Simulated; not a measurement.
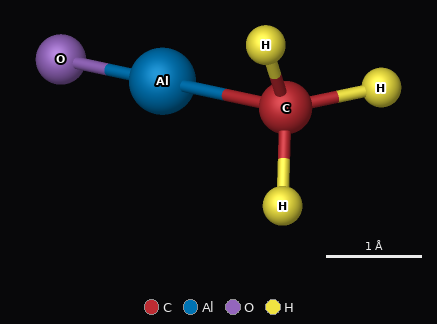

The input geometry (ball-and-stick view, seen at a tilt). Sticks mark near contacts.

**Geometry relaxation of CH3AlO**

System: CH3AlO, SMILES [CH3][Al]=[O].
Method: B3LYP/6-31G*, RKS.

The geometry comes from this level: PBE0-D4/def2-TZVP.

The input
```yaml
crystal:
  periodic: [false, false, false]
  atoms:
    - symbol: C
      position_ang: [-0.412500, 0.498200, -0.315400]
    - symbol: Al
      position_ang: [0.696700, -0.841400, 0.532500]
    - symbol: O
      position_ang: [1.611700, -1.946300, 1.232100]
    - symbol: H
      position_ang: [0.065200, 1.479100, -0.263900]
    - symbol: H
      position_ang: [-1.383600, 0.560900, 0.180800]
    - symbol: H
      position_ang: [-0.577400, 0.249400, -1.366100]
basis:
  gaussian:
    orbitals: "6-31G*"
total_charge: 0
magnetization:
  spin_polarized: false
  initial_magnetization: 0
hamiltonian:
  xc: {name: B3LYP}
relax:
  f_tol: 0.002
output: {orbitals: {seedname: orbitals}}
```

Run as:
```bash
dft run input.yaml --threads 1 --pin off --max-ram 3480MiB --events-out events.jsonl --progress --plain --runs-dir runs
```

Log
```
The last accepted step is kept in runs//last_step.txt (removed where the run ends without a failure and the disk answers)
Functional definition: B3LYP
  name "B3LYP"
  parameter a0 = 0.2
  parameter ax = 0.72
  parameter ac = 0.81
  exchange = (1 - a0 - ax)*slater_x + ax*b88_x + a0*exact_x
  correlation = (1 - ac)*vwn_rpa_c + ac*lyp_c
573 factors; integrals over basis functions are off by at most 4.1e-4 eV
mean field evaluation 1: about -9715.5317 eV, gradient 8.2e1 eV
mean field evaluation 2: about -9566.3353 eV, gradient 1.8e2 eV
mean field evaluation 4: about -9728.5687 eV, gradient 2.0e1 eV
mean field evaluation 8: about -9729.7447 eV, gradient 3.7e-1 eV
mean field evaluation 16: about -9729.7411 eV, gradient 2.6e-5 eV
mean field -9729.74114548 eV, -357.5613920410 hartree, gradient 2.6e-5 eV, S^2 0.000000; 0 other end points of the search recorded, 0 dependent functions left out
the calculation of the forces begins
reference -9729.74136312 eV, -357.5614000393 hartree; 15, 15 occupied and 40, 40 virtual orbitals, 573 factors
relax step   1: F+E_penalty+E_count = -9729.74114548 eV  Δ(F+E_penalty+E_count) = +0.000e0 eV  max|allowed force component| = 4.276e-1 eV/Å  Δτ_max = 0.0000 Å  (25 SCF iters, accepted)
these checks for a lower state are left out or cut short: starts, cluster_reference, orbital_swaps, neighbouring_geometries, increment
573 factors; integrals over basis functions are off by at most 4.1e-4 eV
mean field -9729.74669825 eV, -357.5615961015 hartree, gradient 7.2e-5 eV, S^2 0.000000; 0 other end points of the search recorded, 0 dependent functions left out
the calculation of the forces begins
reference -9729.74691586 eV, -357.5616040986 hartree; 15, 15 occupied and 40, 40 virtual orbitals, 573 factors
relax step   2: F+E_penalty+E_count = -9729.74669825 eV  Δ(F+E_penalty+E_count) = -5.553e-3 eV  max|allowed force component| = 2.017e-1 eV/Å  Δτ_max = 0.0136 Å  (24 SCF iters, accepted)
these checks for a lower state are left out or cut short: starts, cluster_reference, orbital_swaps, neighbouring_geometries, increment
573 factors; integrals over basis functions are off by at most 4.1e-4 eV
mean field -9729.74814284 eV, -357.5616491891 hartree, gradient 7.3e-6 eV, S^2 0.000000; 0 other end points of the search recorded, 0 dependent functions left out
the calculation of the forces begins
reference -9729.74836050 eV, -357.5616571882 hartree; 15, 15 occupied and 40, 40 virtual orbitals, 573 factors
relax step   3: F+E_penalty+E_count = -9729.74814284 eV  Δ(F+E_penalty+E_count) = -1.445e-3 eV  max|allowed force component| = 1.435e-2 eV/Å  Δτ_max = 0.0096 Å  (23 SCF iters, accepted)
these checks for a lower state are left out or cut short: starts, cluster_reference, orbital_swaps, neighbouring_geometries, increment
573 factors; integrals over basis functions are off by at most 4.1e-4 eV
mean field -9729.74814803 eV, -357.5616493798 hartree, gradient 1.2e-5 eV, S^2 0.000000; 0 other end points of the search recorded, 0 dependent functions left out
the calculation of the forces begins
reference -9729.74836569 eV, -357.5616573789 hartree; 15, 15 occupied and 40, 40 virtual orbitals, 573 factors
relax step   4: F+E_penalty+E_count = -9729.74814803 eV  Δ(F+E_penalty+E_count) = -5.190e-6 eV  max|allowed force component| = 7.391e-3 eV/Å  Δτ_max = 0.0008 Å  (18 SCF iters, accepted)
these checks for a lower state are left out or cut short: starts, cluster_reference, orbital_swaps, neighbouring_geometries, increment
573 factors; integrals over basis functions are off by at most 4.1e-4 eV
mean field evaluation 32: about -9729.7517 eV, gradient 3.7e-2 eV
mean field -9729.74814983 eV, -357.5616494459 hartree, gradient 2.4e-5 eV, S^2 0.000000; 0 other end points of the search recorded, 0 dependent functions left out
the calculation of the forces begins
reference -9729.74836750 eV, -357.5616574451 hartree; 15, 15 occupied and 40, 40 virtual orbitals, 573 factors
relax step   5: F+E_penalty+E_count = -9729.74814983 eV  Δ(F+E_penalty+E_count) = -1.799e-6 eV  max|allowed force component| = 2.215e-4 eV/Å  Δτ_max = 0.0002 Å  (17 SCF iters, accepted)
```

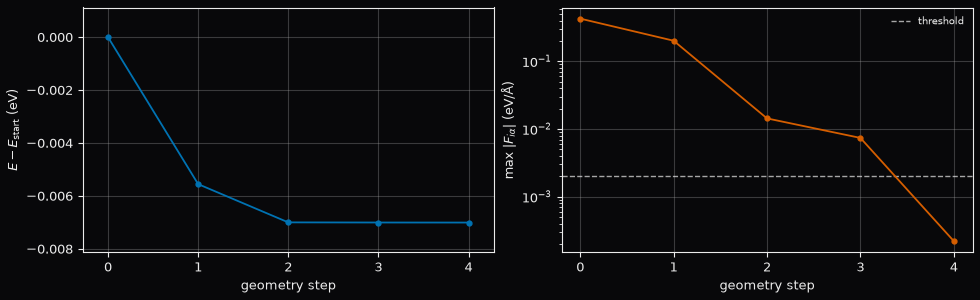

Progress of the relaxation, step by step (the first geometry is step 0 here and step 1 in the log).

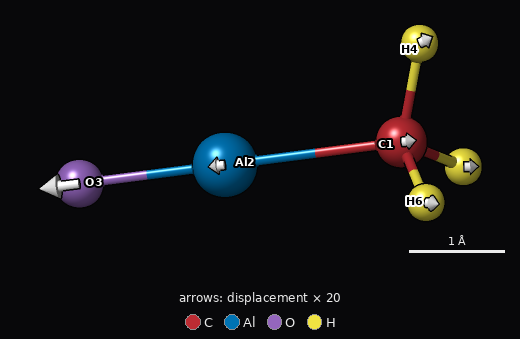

The starting structure with the displacements as white arrows, magnified 20 times (ball-and-stick view, seen at a tilt). The two geometries are laid on each other by the best rigid fit. After 4 geometry steps the energy has fallen by 0.007 eV. The largest force component goes from 0.43 to 0.00022 eV/Å. O3 moves most after the best rigid fit: 0.023 Å. By element the largest moves are O 0.023 Å, Al 0.010 Å, C 0.009 Å, H 0.009 Å. Among the contacts that change: C1–Al2 1.935 → 1.953 Å, Al2–O3 1.596 → 1.610 Å. (Atoms are counted from 1 in the order of the input.)

```
573 factors; integrals over basis functions are off by at most 4.1e-4 eV
mean field -9729.74814983 eV, -357.5616494459 hartree, gradient 2.4e-5 eV, S^2 0.000000; 1 other end points of the search recorded, 0 dependent functions left out
the calculation of the forces begins
reference -9729.74836750 eV, -357.5616574451 hartree; 15, 15 occupied and 40, 40 virtual orbitals, 573 factors
Total energy: -9729.74836750 eV, -357.5616574451 hartree
Atom 0 at    -0.417535     0.504232    -0.319196 Å, force     0.000040    -0.000047     0.000025 eV/Å
Atom 1 at     0.702302    -0.848118     0.536842 Å, force     0.000201    -0.000221     0.000173 eV/Å
Atom 2 at     1.625121    -1.962542     1.242305 Å, force    -0.000107     0.000116    -0.000093 eV/Å
Atom 3 at     0.062466     1.486754    -0.266891 Å, force     0.000056     0.000155    -0.000003 eV/Å
Atom 4 at    -1.390372     0.565988     0.179062 Å, force    -0.000154     0.000023     0.000062 eV/Å
Atom 5 at    -0.581881     0.253585    -1.372122 Å, force    -0.000035    -0.000025    -0.000164 eV/Å
Dipole moment:    -0.625547     0.755430    -0.478210 e Å
```

Trajectory as extended XYZ (Å, eV, eV/Å), 5 frames, from step=1 to step=5
```
6
Properties=species:S:1:pos:R:3:forces:R:3 step=1 energy=-9729.74114
C    -0.4125    0.4982   -0.3154   -0.0946   0.1109  -0.0698
Al    0.6967   -0.8414    0.5325   -0.1953   0.2360  -0.1492
O     1.6117   -1.9463    1.2321    0.3540  -0.4276   0.2706
H     0.0652    1.4791   -0.2639    0.0340   0.0845   0.0004
H    -1.3836    0.5609    0.1808   -0.0806   0.0104   0.0355
H    -0.5774    0.2494   -1.3661   -0.0176  -0.0142  -0.0875
6
Properties=species:S:1:pos:R:3:forces:R:3 step=2 energy=-9729.74670
C    -0.4147    0.5008   -0.3171   -0.0608   0.0723  -0.0457
Al    0.7005   -0.8459    0.5354   -0.1018   0.1231  -0.0778
O     1.6195   -1.9557    1.2381    0.1670  -0.2017   0.1276
H     0.0631    1.4839   -0.2660    0.0149   0.0191   0.0038
H    -1.3878    0.5644    0.1793   -0.0189  -0.0027   0.0141
H    -0.5804    0.2525   -1.3697   -0.0003  -0.0100  -0.0221
6
Properties=species:S:1:pos:R:3:forces:R:3 step=3 energy=-9729.74814
C    -0.4172    0.5038   -0.3189   -0.0118   0.0144  -0.0091
Al    0.7023   -0.8481    0.5368    0.0015  -0.0017   0.0012
O     1.6250   -1.9624    1.2423    0.0027  -0.0033   0.0020
H     0.0624    1.4868   -0.2670   -0.0004  -0.0062   0.0010
H    -1.3904    0.5661    0.1790    0.0058  -0.0022  -0.0009
H    -0.5820    0.2537   -1.3721    0.0023  -0.0009   0.0058
6
Properties=species:S:1:pos:R:3:forces:R:3 step=4 energy=-9729.74815
C    -0.4177    0.5044   -0.3193    0.0046  -0.0056   0.0035
Al    0.7024   -0.8482    0.5369   -0.0061   0.0074  -0.0047
O     1.6251   -1.9625    1.2423    0.0035  -0.0043   0.0027
H     0.0625    1.4868   -0.2669   -0.0008   0.0007  -0.0006
H    -1.3904    0.5659    0.1791   -0.0005   0.0009  -0.0007
H    -0.5819    0.2535   -1.3722   -0.0007   0.0009  -0.0003
6
Properties=species:S:1:pos:R:3:forces:R:3 step=5 energy=-9729.74815
C    -0.4175    0.5042   -0.3192    0.0000   0.0000   0.0000
Al    0.7023   -0.8481    0.5368    0.0002  -0.0002   0.0002
O     1.6251   -1.9625    1.2423   -0.0001   0.0001  -0.0001
H     0.0625    1.4868   -0.2669    0.0001   0.0002   0.0000
H    -1.3904    0.5660    0.1791   -0.0002   0.0000   0.0001
H    -0.5819    0.2536   -1.3721    0.0000   0.0000  -0.0002
```

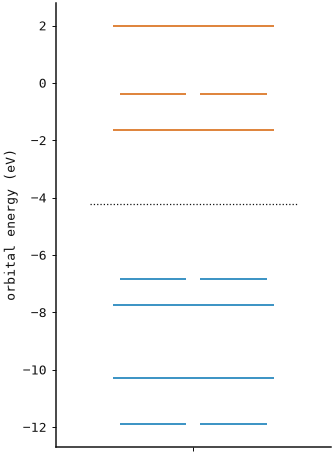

Orbital energies near the frontier; the dotted line parts filled from empty levels, and levels within 0.02 eV of each other stand side by side. Highest filled −6.83 eV, lowest empty −1.63 eV, 5.20 eV apart.

Results in brief

| quantity | value |
| --- | --- |
| outcome | converged |
| total energy | −357.561657 hartree |
| basis functions | 55 |
| largest force | 0.000 eV/Å |
| SCF solution under orbital rotations | stable |
| HOMO | −6.83 eV |
| LUMO | −1.63 eV |
| dipole moment | 5.24 D |
| hardware | 1 thread of Intel Xeon (Granite Rapids), 32 GiB of memory available, shared host |
| wall time | 5.1 s |
| peak memory | 0.14 GiB |
